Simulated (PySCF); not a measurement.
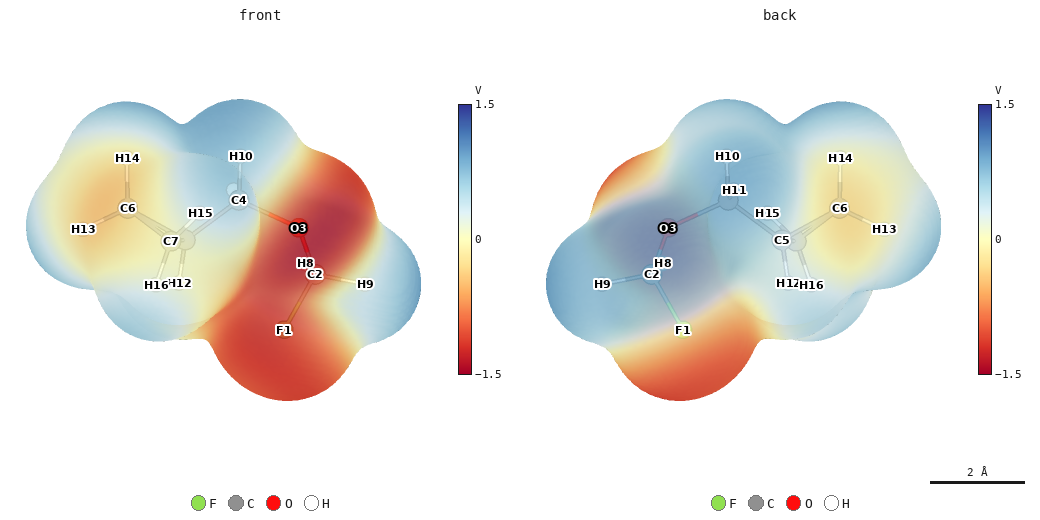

*C5H9FO (SMILES FCOCC1CC1). The molecular electrostatic potential painted on the density surface at 0.002 e/bohr³, seen from the front and from behind; red is negative and blue positive.*

Geometry: GFN2-xTB, NEB image 0 of 0 to 8.

All numbers below come from PBE0/pcSseg-1, SCF density, gas phase, non-relativistic (PySCF 2.14.0).

```xyz
16

F     1.9279   -0.3724    1.6355
C     2.4132    0.0188    0.4021
O     1.5171    0.7588   -0.3019
C     0.4268    0.0406   -0.8787
C    -0.6429   -0.3376    0.1183
C    -2.0705   -0.3987   -0.3364
C    -1.6209    0.7076    0.5653
H     2.6983   -0.9187   -0.1079
H     3.2878    0.6478    0.6029
H     0.0166    0.7217   -1.6277
H     0.8159   -0.8564   -1.3843
H    -0.3259   -1.0645    0.8548
H    -2.7009   -1.1735    0.0718
H    -2.2852   -0.1623   -1.3677
H    -1.5203    1.6976    0.1481
H    -1.9445    0.7001    1.5943
```

Question: Where is the surface potential most negative and most positive?

Answer: The most negative region (about −1.3 V) lies over O3, the most positive (about +0.9 V) over H8, H9 and H10. O3 is a likely acceptor of a hydrogen bond.

Run time: the PBE0/pcSseg-1 NMR shielding run behind this (16 atoms in its input) took 23 s of wall time on one thread of Arm Neoverse V1, with a peak memory of 0.74 GiB. The host was shared, so the time is rough.
